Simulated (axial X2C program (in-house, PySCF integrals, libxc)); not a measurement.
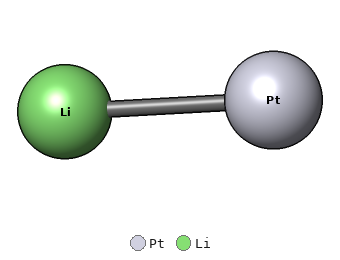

Fig. 1: The molecule at the reference distance of 2.532 Å.

Relativistic diatomic calculation, with input and output: PtLi⁺

PtLi⁺. The reference is closed-shell PtLi⁺; the roots are vertical excitation energies. The distance is the PBE0 minimum at charge 1. Computed at this level: EOM-EE-CCSD, two-component X2C with atomic mean-field Coulomb and Gaunt terms, Pt dyall-acv3z, Li dyall-acv3z (cores contracted) (axial X2C program (in-house, PySCF integrals, libxc)).

**Summary**

- outcome: converged
- HF energy of the reference PtLi⁺: −18419.06210 hartree
- MP2 energy of the reference PtLi⁺: −18419.40367 hartree
- CCSD energy of the reference PtLi⁺ (with the MP2 share of the virtual spinors left out of the coupled-cluster step): −18419.39663 hartree
- CCSD(T) energy of the reference PtLi⁺: −18419.41032 hartree
- T1 diagnostic (spinor form; for a closed shell √2 times the usual value): 0.025
- hardware: 1 thread of Arm Neoverse V1, 24 GiB of memory available, shared host
- wall time: 27 s
- peak memory: 0.68 GiB

**Input file**
```
{"zs": [78, 3], "q": 1, "bas": ["dyall-acv3z", "dyall-acv3z"], "r0": 2.56, "eom": "ee", "thr": -2.0, "nmax": 88}
```

The line is the task of a batch: nuclear charges, charge, bases, a first guess of the distance and further settings. This report covers the levels named above. The log is that of the reference distance 2.532 Å.

The run was one of a batch that the task file lists, launched with:
```bash
python <driver script> task.json out
```

**The program's output**
```
two-component X2C + atomic mean field  HF
basis functions 238  fitting functions 1116  grid points 5086
iter        total energy     max residual
   1     -18418.590088625     5.88e+00
   2     -18419.057900438     2.31e-02
   3     -18419.058137382     8.72e-02
   4     -18419.061877322     3.01e-03
   5     -18419.061929074     1.24e-03
   6     -18419.061976573     2.15e-03
   7     -18419.062011152     1.36e-03
   8     -18419.062054085     7.61e-04
   9     -18419.062084693     7.65e-04
  10     -18419.062096780     5.41e-04
  11     -18419.062098718     1.12e-04
  12     -18419.062098904     1.80e-05
  13     -18419.062098923     1.32e-05
  14     -18419.062098926     8.94e-06
  15     -18419.062098928     6.51e-06
  16     -18419.062098929     5.44e-06
  17     -18419.062098929     2.81e-06
  18     -18419.062098930     4.40e-07
converged
one-electron -25327.40147681  Coulomb 7233.78015638  exact exchange -357.45473571  xc functional 0.00000000  nuclear repulsion 48.90500290  atomic mean-field constant -16.89104568
correlated 10  virtual 302  natural virtual 88  E(MP2) -0.341570974  MP2 remainder -0.054072490
iter   CCSD correlation   residual
   1     -0.268479726   1.32e-01
   2     -0.276180717   7.08e-02
   3     -0.279772370   4.47e-02
   4     -0.279944307   1.93e-02
   5     -0.280282993   1.03e-02
   6     -0.280403018   5.48e-03
   7     -0.280410323   3.05e-03
   8     -0.280449473   1.71e-03
   9     -0.280436326   1.14e-03
  10     -0.280447051   8.29e-04
  11     -0.280448771   6.06e-04
  12     -0.280452216   3.50e-04
  13     -0.280451891   2.42e-04
  14     -0.280453057   1.88e-04
  15     -0.280453621   1.30e-04
  16     -0.280453638   8.16e-05
  17     -0.280453894   5.44e-05
  18     -0.280454085   3.74e-05
  19     -0.280453926   2.46e-05
  20     -0.280454052   1.50e-05
  21     -0.280453883   9.44e-06
  22     -0.280453826   6.70e-06
  23     -0.280453758   5.08e-06
  24     -0.280453699   3.75e-06
  25     -0.280453688   2.68e-06
(T) -0.013694354089101966  T1 0.0247  D1 0.0387  max T2 0.103
EOM-EE-CCSD roots
2*Omega      energy/Eh   energy/eV  one-particle weight
    0       0.01420118      0.3864      0.976
    0       0.03785039      1.0300      0.943
    0       0.05754928      1.5660      0.950
    0       0.07005361      1.9063      0.893
    0       0.12521811      3.4074      0.014
    2       0.00321587      0.0875      0.968
    2       0.01743098      0.4743      0.967
    2       0.04987142      1.3571      0.942
    2       0.06283554      1.7098      0.902
    4      -0.00230558     -0.0627      0.968
    4       0.02705201      0.7361      0.936
    4       0.06167990      1.6784      0.922
    6      -0.00585549     -0.1593      0.963
```

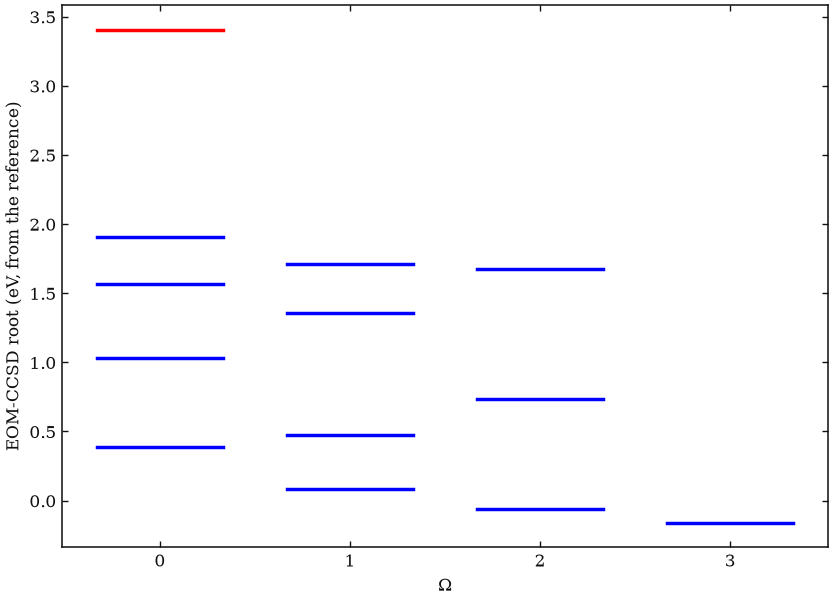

Fig. 2: EOM-CCSD roots by Ω at 2.53 Å; roots whose one-particle weight is under 0.8 have the second colour. The lowest has Ω = 3 and lies at −0.159 eV, with one-particle weight 0.96. 1 of the 13 roots are less well described at this level.
